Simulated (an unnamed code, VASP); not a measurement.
## Pb (Pb(111), strained) in two plane-wave programs

One calculation is typed for both programs; each brings its own data sets and cutoff. How far apart do they land?

Method: plane waves, with VASP 6.6.1 beside it; band structure at PBE with D3(BJ), in the unnamed code.

### Step 1. The starting structure

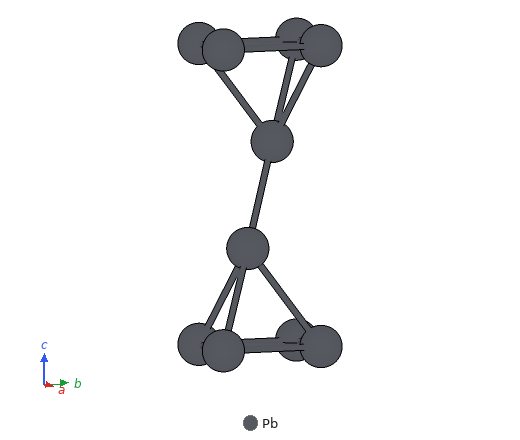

The cell as given, from the side, with the c axis up (lead dark grey). Some periodic images of atoms are drawn too.

The cell holds 4 atoms: 4 Pb. Cell: a = 3.585 Å, b = 3.585 Å, c = 26.411 Å, α = 90.0°, β = 90.0°, γ = 120.0°. Vacuum lies along c.

### Step 2. The unnamed code: band structure, PBE with D3(BJ)

The unnamed code runs on its default PAW (the set named soft_2) files.

The same path points are solved in both programs, so levels can be compared one by one.

input.yaml reads:

```yaml
crystal:
  lattice:
    - [3.58503138, 0.0, 0.0]
    - [-1.79251569, 3.10472825, 0.0]
    - [0.0, 0.0, 26.4109222428]
  atoms:
    - { symbol: Pb, position: [0.0, 0.0, 0.3416952955] }
    - { symbol: Pb, position: [0.66666667, 0.33333333, 0.4455935717] }
    - { symbol: Pb, position: [0.33333333, 0.66666667, 0.5544064283] }
    - { symbol: Pb, position: [0.0, 0.0, 0.6583047045] }
hamiltonian:
  xc: pbe
  pseudopotentials: { kind: paw }
  dispersion: d3bj
kpoints:
  mp_grid: { grid: [12, 12, 1] }
  band_path:
    path:
      - [0.0, 0.0, 0.0]
      - [0.03846, 0.0, 0.0]
      - [0.07692, 0.0, 0.0]
      - [0.15385, 0.0, 0.0]
      - [0.19231, 0.0, 0.0]
      - [0.26923, 0.0, 0.0]
      - [0.30769, 0.0, 0.0]
      - [0.34615, 0.0, 0.0]
      - [0.42308, 0.0, 0.0]
      - [0.46154, 0.0, 0.0]
      - [0.5, 0.0, 0.0]
      - [0.48718, 0.02564, 0.0]
      - [0.47436, 0.05128, 0.0]
      - [0.44872, 0.10256, 0.0]
      - [0.4359, 0.12821, 0.0]
      - [0.41026, 0.17949, 0.0]
      - [0.39744, 0.20513, 0.0]
      - [0.37179, 0.25641, 0.0]
      - [0.35897, 0.28205, 0.0]
      - [0.34615, 0.30769, 0.0]
      - [0.33333, 0.33333, 0.0]
      - [0.30769, 0.30769, 0.0]
      - [0.25641, 0.25641, 0.0]
      - [0.23077, 0.23077, 0.0]
      - [0.20513, 0.20513, 0.0]
      - [0.15385, 0.15385, 0.0]
      - [0.12821, 0.12821, 0.0]
      - [0.07692, 0.07692, 0.0]
      - [0.05128, 0.05128, 0.0]
      - [0.0, 0.0, 0.0]
    npoints: 1
scf:
  occupations: { method: fermi_dirac, width: 0.1 }
  n_extra_bands: 8
efield:
  axis: 3
  dipole_correction: true
  ramp_width: 0.04
output:
  forces: true
  eigenvalues: true
```

On the command line:

```console
> dft run input.yaml --threads 2 --pin off --max-ram 4608MiB --backend cpu --events-out ev --progress --plain --runs-dir out
```

Numbers of over 12 decimals in the logs are rounded to 6 here.

Log:

```text
scf.n_extra_bands = 8 over 28 filled bands (N_el = 56.0): the run solves 36 bands
Engine: dft, aarch64-unknown-linux-gnu
Pseudopotentials: kind: paw
Pseudopotential: Pb, paw, valence charge 14, recommended cutoff 420 eV (normal), Pb.paw
Functional definition: PBE
  parameter kappa = 0.804
  parameter beta = 0.066725
  exchange = pbe_x(kappa = kappa, mu = beta*pi^2/3)
  correlation = pbe_c(beta = beta)
Crystal: 4 atoms, lattice volume = 293.968 Å³
Basis set: ecut = 420 eV, 5615 PW (Γ), exchange–correlation on 48×48×360 points (8 copies of the dense FFT grid, shifted against one another)
Bands: 36, of which v1, the nominal top of the filled ones, is band 28 counted from 1 (27 counted from 0)
Symmetry: 6 space group operations
k-points: 19 of 144 (time reversal used)
Non-local potential: Pb, projectors of the file, l = 0: 2, l = 1: 2, l = 2: 2, l = 3: 2
PAW form: soft (Blöchl's): semilocal exchange-correlation on the pseudo side does not see the compensation charge
PAW one-centre angular grid: Pb, 590 points (default); XC on 64 Gauss nodes
Initial density: superposition of atomic densities (neutral atoms: chi_scale 0, normalization atom), corrected by the library's trained network
Initial wavefunctions: pseudopotential atomic-orbital guess
Functional: x = pbe(κ = 0.804, μ = 0.219515), c = pbe(β = 0.066725)
SCF iter   1: F=—  HF=-47626.563061 eV  |F-HF|=—  |Δ(HF+E_count)|=         —  Δρ=1.03e-3  dr2=1.39e-2  ethr=1.77e-3  p=0.000 e·Å  D=1.34e-13 V/Å  ΔV_dip=-0.00 eV  dr2_dipole=1.21e-7  V_vac-E_F(+/−)=3.72/3.72 eV  ⟨swp⟩=10.0  Hψ=3526  notcnv=0
efield: sawtooth ramp at fractional position 0.9800 (placed from the atoms, in the widest stretch of the axis that holds none; the zero of the levels goes with the place), width 0.0400; the density the first Hamiltonian is built on has a dipole p = 0.000 e·Å; the dipole correction subtracts the counter field D = 1.34e-13 V/Å, which shifts the + side's vacuum level by -0.00 eV against the − side's; the planar-averaged density in the ramp window peaks in size at 8.6e-6 e/Å³
preconditioner: auto → LDOS  [metal: Δε(μ)=0.042 eV  Ē_g=16.258 eV  σ=0.100 eV  W_gap=0.10  n_scr=34 (ndim 8)  ℏωp=16.2 eV  f_vac=0.529  D(μ)=2.22/eV (n_scr^D=8)  β→1.0]
SCF iter   2: F=—  HF=-47626.563315 eV  |F-HF|=—  |Δ(HF+E_count)|=   2.53e-4  Δρ=5.71e-4  dr2=1.35e-3  ethr=2.48e-5  p=0.000 e·Å  D=5.73e-7 V/Å  ΔV_dip=-0.00 eV  dr2_dipole=1.63e-7  V_vac-E_F(+/−)=3.85/3.85 eV  ⟨swp⟩=2.4  Hψ=1475  notcnv=0  defer=8
SCF iter   3: F=—  HF=-47626.563390 eV  |F-HF|=—  |Δ(HF+E_count)|=   7.51e-5  Δρ=3.79e-4  dr2=9.93e-4  ethr=2.40e-6  p=-0.000 e·Å  D=-8.04e-6 V/Å  ΔV_dip=0.00 eV  dr2_dipole=7.60e-10  V_vac-E_F(+/−)=3.87/3.87 eV  ⟨swp⟩=2.0  Hψ=1248  notcnv=0  defer=8
SCF iter   4: F=—  HF=-47626.563176 eV  |F-HF|=—  |Δ(HF+E_count)|=   2.14e-4  Δρ=6.43e-5  dr2=1.89e-5  ethr=1.77e-6  p=-0.000 e·Å  D=-3.80e-6 V/Å  ΔV_dip=0.00 eV  dr2_dipole=5.28e-10  V_vac-E_F(+/−)=3.88/3.88 eV  ⟨swp⟩=2.1  Hψ=1183  notcnv=0  defer=8
SCF iter   5: F=—  HF=-47626.563207 eV  |F-HF|=—  |Δ(HF+E_count)|=   3.12e-5  Δρ=1.70e-5  dr2=1.51e-6  ethr=3.37e-8  p=-0.000 e·Å  D=-7.60e-7 V/Å  ΔV_dip=0.00 eV  dr2_dipole=1.18e-12  V_vac-E_F(+/−)=3.88/3.88 eV  ⟨swp⟩=2.0  Hψ=1229  notcnv=0  defer=8
SCF iter   6: F=-47626.563207 eV  HF=-47626.563207 eV  |F-HF|=4.08e-8  |Δ(HF+E_count)|=   3.79e-8  Δρ=3.43e-6  dr2=4.31e-8  ethr=1.79e-10  p=-0.000 e·Å  D=-8.56e-8 V/Å  ΔV_dip=0.00 eV  dr2_dipole=5.02e-12  V_vac-E_F(+/−)=3.88/3.88 eV  ⟨swp⟩=8.7  Hψ=4162  notcnv=0
SCF 1 converged in 6 iterations: F = -47626.563207 eV  dr2 = 4.31e-8
  greatest PAW one-centre occupation: 0.979 electrons in one spin orbital (limit 2), on the Pb atom at site 3 (counted from 0), in its partial waves of l = 2
NSCF: frozen V_eff on 30 k-points
efield: sawtooth ramp at fractional position 0.9800 (kept from the solve that this one continues, or follows in the run), width 0.0400; the density the first Hamiltonian is built on has a dipole p = -0.000 e·Å; the dipole correction subtracts the counter field D = -8.56e-8 V/Å, which shifts the + side's vacuum level by +0.00 eV against the − side's; the planar-averaged density in the ramp window peaks in size at 7.3e-7 e/Å³
SCF converged after 6 iterations
Free energy (F): -47626.563207 eV
Harris-Foulkes:  -47626.563207 eV  (|F-HF|=4.08e-8)
Internal energy: -47626.491067 eV  (E = F + TS)
E sigma→0 (E₀):  -47626.527137 eV
Entropy (-TS):   -0.072140 eV (-18.035 meV/atom)
Fermi energy:    2.239409 eV
Dipole field:    D = 0.000002 V/Å  (p = 0.000004 e·Å, saw-weighted, corrected)
Work function:   Φ+ = 3.8801 eV   Φ− = 3.8802 eV
Levels:          The Fermi level and band energies are counted from a zero that moves with the ramp; work functions are not
--- Per-component energies (eV) ---
  E_band       = -629.993146
  E_kinetic    = 1152.782748
  E_local      = -42694.328159  (includes V_loc(G=0)·N_el)
  E_nonlocal   = 1397.980082
  E_hartree    = 20689.747625
  E_xc         = -881.444459
  E_vxc        = -527.629050  (∫ρ·V_xc dr)
  E_paw        = -41621.802316  (= ΣΔE_a)
  E_vpaw       = -1338.277637  (= ΣTr[D̂ρ^β])
  E_aug_tail   = 0.000196  (compensation charges beyond the density's cutoff)
  E_efield     = 0.000000  (sawtooth field / dipole correction)
  E_vefield    = 0.000000  (∫n·V_field dr)
  E_ewald      = 14331.804031
  E_disp       = -1.230814  (pairwise vdW)
  E_smearing   = -0.072140  (= −TS)
  E_closure    = 0.000000  (closes the sum)
  Σ components = -47626.563207   (vs F -47626.563207, Δ=0.00e0)
--- Forces (eV/Å), atoms counted from 1 ---
  atom   1  Pb     0.00000000     0.00000000     0.01183532
  atom   2  Pb     0.00000000    -0.00000000     0.00258356
  atom   3  Pb     0.00000000     0.00000000    -0.00258341
  atom   4  Pb     0.00000000    -0.00000000    -0.01183565
  max |Σ_I F_I| component: 1.73e-7 eV/Å
--- Band table (eV; the first three rows and the last of 19) ---
  k-point 0: bands = [... 24 lower, -0.8923, 1.0547, 3.6022, 5.4111, 5.9272, 6.8609, 6.9117, 7.4424, ... 4 higher]
  k-point 1: bands = [... 24 lower, -0.7695, 1.1503, 3.6466, 5.4740, 5.9967, 6.2444, 6.6403, 6.9344, ... 4 higher]
  k-point 2: bands = [... 24 lower, -0.4116, 1.4037, 3.4867, 4.3782, 4.7262, 5.5522, 5.9292, 6.1862, ... 4 higher]
  k-point 18: bands = [... 24 lower, -0.0315, -0.0315, 0.1560, 0.9010, 0.9010, 1.3901, 2.1614, 2.1614, ... 4 higher]
```

Wall time 31 s (2 threads of Arm Neoverse N1, shared host); peak memory 0.51 GiB.

### Step 3. VASP: band structure, PBE with D3(BJ)

The same cell, functional, mesh and smearing now go to VASP, with its own data sets and cutoff.

Lines of VASP's logs that name or quote its potential files are left out.

INCAR reads:

```
SYSTEM = Pb
PREC = Normal
ENCUT = 300
EDIFF = 1E-06
NELM = 120
ISMEAR = -1
SIGMA = 0.1
LREAL = .FALSE.
ALGO = Fast
GGA = PE
IVDW = 12
NBANDS = 22
LORBIT = 11
LWAVE = .FALSE.
LCHARG = .TRUE.
LASPH = .TRUE.
IDIPOL = 3
LDIPOL = .TRUE.
DIPOL = 0.5 0.5 0.5
LVHAR = .TRUE.
LVACPOTAV = .TRUE.
LELF = .TRUE.
NEDOS = 1500
```

POSCAR reads:

```
Pb
1.0
    3.5850313800      0.0000000000      0.0000000000
   -1.7925156900      3.1047282500      0.0000000000
    0.0000000000      0.0000000000     26.4109222428
Pb
4
Direct
    0.0000000000      0.0000000000      0.3416952955
    0.6666666700      0.3333333300      0.4455935717
    0.3333333300      0.6666666700      0.5544064283
    0.0000000000      0.0000000000      0.6583047045
```

KPOINTS reads:

```
Automatic mesh
0
Gamma
12 12 1
0 0 0
```

KPOINTS_OPT reads:

```
Line mode
14
Line-mode
Reciprocal
  0.00000000   0.00000000   0.00000000 GAMMA
  0.50000000   0.00000000   0.00000000 M

  0.50000000   0.00000000   0.00000000 M
  0.33333333   0.33333333   0.00000000 K

  0.33333333   0.33333333   0.00000000 K
  0.00000000   0.00000000   0.00000000 GAMMA
```

Potentials, in the order of the species: Pb (PBE family, release 64).

On the command line:

```console
> mpirun -np 2 vasp_std
```

Log:

```text
[banner, memory and clock lines left out]
running    2 mpi-ranks, on    1 nodes
 distrk:  each k-point on    2 cores,    1 groups
 distr:  one band on    1 cores,    2 groups

 POSCAR found type information on POSCAR Pb
 POSCAR found :  1 types and       4 ions
 LDA part: xc-table for (Slater+PW92), standard interpolation
 POSCAR, INCAR and KPOINTS ok, starting setup
 FFT: planning ... GRIDC
 FFT: planning ... GRID_SOFT
 FFT: planning ... GRID
 WAVECAR not read
 entering main loop
       N       E                     dE             d eps       ncg     rms          rms(c)
DAV:   1     0.595202781440E+02    0.59520E+02   -0.29823E+03   836   0.318E+02
DAV:   2    -0.763962154852E+01   -0.67160E+02   -0.62391E+02  1216   0.715E+01
DAV:   3    -0.138034500624E+02   -0.61638E+01   -0.60842E+01  1074   0.250E+01
DAV:   4    -0.140462712186E+02   -0.24282E+00   -0.24275E+00  1120   0.492E+00
DAV:   5    -0.140497032394E+02   -0.34320E-02   -0.34320E-02  1122   0.629E-01    0.872E+00
RMM:   6    -0.139849451765E+02    0.64758E-01   -0.13231E-02  1000   0.347E-01    0.515E+00
RMM:   7    -0.139784077999E+02    0.65374E-02   -0.36977E-02  1022   0.573E-01    0.935E-01
RMM:   8    -0.139556001418E+02    0.22808E-01   -0.79386E-03  1072   0.309E-01    0.273E-01
RMM:   9    -0.139550671988E+02    0.53294E-03   -0.14511E-03  1068   0.141E-01    0.130E-01
RMM:  10    -0.139545393784E+02    0.52782E-03   -0.41390E-04  1088   0.722E-02    0.328E-02
RMM:  11    -0.139545789726E+02   -0.39594E-04   -0.80841E-05  1080   0.309E-02    0.202E-02
RMM:  12    -0.139545971978E+02   -0.18225E-04   -0.95513E-05  1111   0.249E-02    0.299E-02
RMM:  13    -0.139547357558E+02   -0.13856E-03   -0.11883E-05  1098   0.120E-02    0.968E-03
RMM:  14    -0.139548221435E+02   -0.86388E-04   -0.19391E-05  1123   0.103E-02    0.754E-03
RMM:  15    -0.139548491039E+02   -0.26960E-04   -0.30330E-06  1042   0.442E-03    0.297E-03
RMM:  16    -0.139548669491E+02   -0.17845E-04   -0.27069E-06  1024   0.358E-03    0.453E-03
RMM:  17    -0.139548799749E+02   -0.13026E-04   -0.84309E-07   990   0.186E-03    0.112E-03
RMM:  18    -0.139548898405E+02   -0.98656E-05   -0.25294E-07   881   0.110E-03    0.230E-03
RMM:  19    -0.139549007531E+02   -0.10913E-04   -0.27548E-07   821   0.886E-04    0.499E-04
RMM:  20    -0.139549044526E+02   -0.36994E-05   -0.74240E-08   776   0.681E-04    0.195E-04
RMM:  21    -0.139549058421E+02   -0.13895E-05   -0.30181E-08   744   0.608E-04    0.180E-04
RMM:  22    -0.139549059991E+02   -0.15696E-06   -0.52762E-09   654   0.505E-04
|                                                                             |
|           W    W    AA    RRRRR   N    N  II  N    N   GGGG   !!!           |
|           W    W   A  A   R    R  NN   N  II  NN   N  G    G  !!!           |
|           W    W  A    A  R    R  N N  N  II  N N  N  G       !!!           |
|           W WW W  AAAAAA  RRRRR   N  N N  II  N  N N  G  GGG   !            |
|           WW  WW  A    A  R   R   N   NN  II  N   NN  G    G                |
|           W    W  A    A  R    R  N    N  II  N    N   GGGG   !!!           |
|                                                                             |
|     Did not find any points to average over, which means that no vacuum     |
|     field-free region was found. Please increase the size of  your cell     |
|     in the dimension of the dipole correction to obtain accurate            |
|     workfunction values.                                                    |
|                                                                             |

   1 F= -.15185481E+02 E0= -.15149491E+02  d E =-.719817E-01
 Start KPOINTS_OPT (optional k-point list driver)
k-point batch [1-19\42]
       N       E                     dE             ncg
DAV:   1    -0.309946384832E+03   -0.49632E+04      836
DAV:   2    -0.146614280324E+04   -0.11562E+04     1186
DAV:   3    -0.157575876583E+04   -0.10962E+03     1056
DAV:   4    -0.157987948958E+04   -0.41207E+01     1146
DAV:   5    -0.157993715704E+04   -0.57667E-01     1098
DAV:   6    -0.157993968218E+04   -0.25251E-02     1190
DAV:   7    -0.157993970173E+04   -0.19548E-04     1112
DAV:   8    -0.157993970239E+04   -0.66596E-06      904
[...]
k-point batch [39-42\42]
       N       E                     dE             ncg
DAV:   1     0.506916237456E+04   -0.23068E+03      176
DAV:   2     0.490225670947E+04   -0.16691E+03      254
DAV:   3     0.488100812560E+04   -0.21249E+02      240
DAV:   4     0.488008174088E+04   -0.92638E+00      262
DAV:   5     0.488007398932E+04   -0.77516E-02      228
DAV:   6     0.488007354177E+04   -0.44755E-03      280
DAV:   7     0.488007353795E+04   -0.38233E-05      228
DAV:   8     0.488007353786E+04   -0.94201E-07      200
```

OUTCAR, selected parts (step 3):

```text
ion  position               nearest neighbor table
   1  0.000  0.000  0.342-   2 3.44   2 3.44   2 3.44
   2  0.667  0.333  0.446-   1 3.44   1 3.44   1 3.44   3 3.54   3 3.54   3 3.54
   3  0.333  0.667  0.554-   4 3.44   4 3.44   4 3.44   2 3.54   2 3.54   2 3.54
   4  0.000  0.000  0.658-   3 3.44   3 3.44   3 3.44

  LATTYP: Found a hexagonal cell.
 ALAT       =     3.5850313800
 C/A-ratio  =     7.3669989028

 Subroutine GETGRP returns: Found 12 space group operations
 (whereof 12 operations were pure point group operations)

The static configuration has the point symmetry D_3d.

 Found     19 irreducible k-points:

   k-points           NKPTS =     19   k-points in BZ     NKDIM =     19   number of bands    NBANDS=     22

   dimension x,y,z NGX =    16 NGY =   16 NGZ =  112
   dimension x,y,z NGXF=    32 NGYF=   32 NGZF=  224

   ENCUT  =  300.0 eV  22.05 Ry    4.70 a.u.   5.06  5.06 37.30*2*pi/ulx,y,z

   NELECT =      16.0000    total number of electrons

 k-points in reciprocal lattice and weights: Automatic mesh
   0.00000000  0.00000000  0.00000000       0.007
   0.08333333  0.00000000  0.00000000       0.042
   0.16666667  0.00000000  0.00000000       0.042
   0.25000000 -0.00000000  0.00000000       0.042
   0.33333333  0.00000000  0.00000000       0.042
   0.41666667  0.00000000  0.00000000       0.042
   0.50000000 -0.00000000  0.00000000       0.021
   0.08333333  0.08333333  0.00000000       0.042
   0.16666667  0.08333333  0.00000000       0.083
[...]
0.33333333  0.25000000  0.00000000       0.083
   0.33333333  0.33333333  0.00000000       0.014

 dipolmoment           0.000000      0.000000     -0.000000 electrons x Angstroem

 average (electrostatic) potential at core
       1 -47.9224       2 -47.8565       3 -47.8565       4 -47.9224

 E-fermi :  -0.2354

 k-point     1 :       0.0000    0.0000    0.0000
  band No.  band energies     occupation
    ...
      2     -10.9038      2.00000
      3      -9.6273      2.00000
      4      -8.5037      2.00000
      5      -3.3643      2.00000
      6      -1.4174      1.99999
      7       1.1298      0.00000
      8       2.9430      0.00000
      9       3.4537      0.00000
     10       4.3674      0.00000
     11       4.4496      0.00000
    ...

 k-point     2 :       0.0833    0.0000    0.0000
  band No.  band energies     occupation
    ...
      2     -10.7945      2.00000
      3      -9.5248      2.00000
      4      -8.4125      2.00000
      5      -3.2431      2.00000
      6      -1.3215      1.99996
      7       1.1743      0.00000
      8       3.0060      0.00000
      9       3.5243      0.00000
     10       3.7798      0.00000
     11       4.1686      0.00000
    ...

 k-point     3 :       0.1667    0.0000    0.0000
  band No.  band energies     occupation
    ...
      2     -10.4693      2.00000
      3      -9.2225      2.00000
      4      -8.1474      2.00000
      5      -2.8885      2.00000
      6      -1.0667      1.99951
      7       1.0137      0.00001
      8       1.9109      0.00000
      9       2.2570      0.00000
     10       3.0876      0.00000
     11       3.4638      0.00000
    ...

 Edisp (eV)   -1.23058

  Total      -2.01998    -2.01998    -0.23846     0.00000     0.00000    -0.00000
  in kB     -11.00927   -11.00927    -1.29965     0.00000     0.00000    -0.00000
  external pressure =       -7.77 kB  Pullay stress =        0.00 kB

  energy-cutoff  :      300.00
  volume of cell :      293.97
      direct lattice vectors                 reciprocal lattice vectors
     3.585031380  0.000000000  0.000000000     0.278937586  0.161044690  0.000000000
    -1.792515690  3.104728250  0.000000000     0.000000000  0.322089381  0.000000000
     0.000000000  0.000000000 26.410922243     0.000000000  0.000000000  0.037863123

 POSITION                                       TOTAL-FORCE (eV/Angst)
 -----------------------------------------------------------------------------------
      0.00000      0.00000      9.02449        -0.000000      0.000000      0.023503
      1.79252      1.03491     11.76854        -0.000000      0.000000      0.011924
     -0.00000      2.06982     14.64239         0.000000     -0.000000     -0.011924
      0.00000      0.00000     17.38643         0.000000     -0.000000     -0.023503
 -----------------------------------------------------------------------------------
    total drift:                               -0.000000     -0.000000     -0.000000

  FREE ENERGIE OF THE ION-ELECTRON SYSTEM (eV)
  ---------------------------------------------------
  free  energy   TOTEN  =       -15.1854814434 eV

  energy  without entropy=      -15.1134997047  energy(sigma->0) =      -15.14949057

 vacuum level on the upper side and lower side of the slab         3.646         3.646

 total charge
# of ion       s       p       d       tot
------------------------------------------
    1        1.728   1.254   0.049   3.031
    2        1.742   1.304   0.066   3.113
    3        1.742   1.304   0.066   3.113
    4        1.728   1.254   0.049   3.031
--------------------------------------------------
tot          6.941   5.116   0.230  12.288

[... 3 further parts left out ...]
```

Dispersion corrections of this kind ignore metallic screening and tend to overbind metals. The data set Pb keeps the semicore shell frozen, which is cheaper and a little less accurate.

### Step 4. Side by side

Known differences besides the PAW data sets themselves: the data sets hold 56 valence electrons in the unnamed code (default PAW (the set named soft_2) files) and 16 in VASP; the cutoff is 420 eV in the unnamed code and 300 eV in VASP (PREC = Normal). Total energies have different zeros and are not compared.

Both answers:

```
                                   quantity  unnamed  VASP  difference
 work function, lower of the two faces (eV)    3.88  3.88        0.00
work function, higher of the two faces (eV)    3.88  3.88        0.00
```

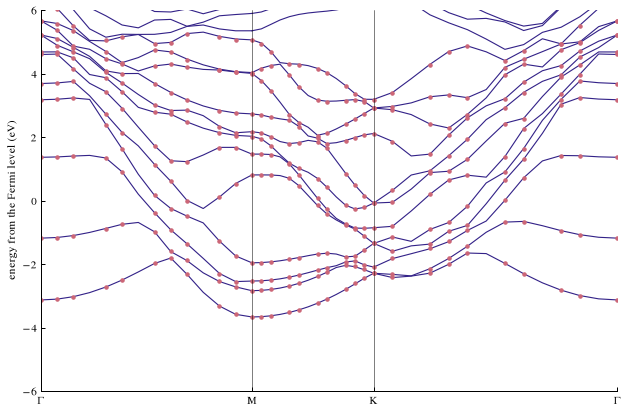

Bands from VASP (lines) and levels from the unnamed code (dots). Dots without a line are higher empty bands that the VASP plot leaves out.

At this near-relaxed geometry the largest component of a force difference is 12 meV/Å. Levels from 3 eV below to 2 eV above the Fermi level differ by 6 meV r.m.s. and 17 meV at most; each VASP level is matched to the nearest of the unnamed code, which flatters the figure a little.

### Step 5. Summary of results

| Property | Result |
| --- | --- |
| r.m.s. difference of levels near the Fermi level (band structure, PBE with D3(BJ)) | 6.2 meV |
| r.m.s. force difference (band structure, PBE with D3(BJ)) | 6.1 meV/Å |

What this shows: The r.m.s. force difference is 6.1 meV/Å (band structure, PBE with D3(BJ)), within the 12 meV/Å picked in this series as the mark of a large difference. Differences of this kind measure data sets and numerical settings, not the functional's error against experiment.

[Lines on the potential files, build, host, timing and source positions are cut from VASP's logs without a mark.]

[Logs are printed without paths, hosts, clocks, repeated set-up lines and the standing remarks that a program may print on its own settings, such as how far it seeks lower states.]

[Hosts, paths, dates, database ids (printed as entryN), source tags and the programs' standing remarks are cut or masked in the printed files.]
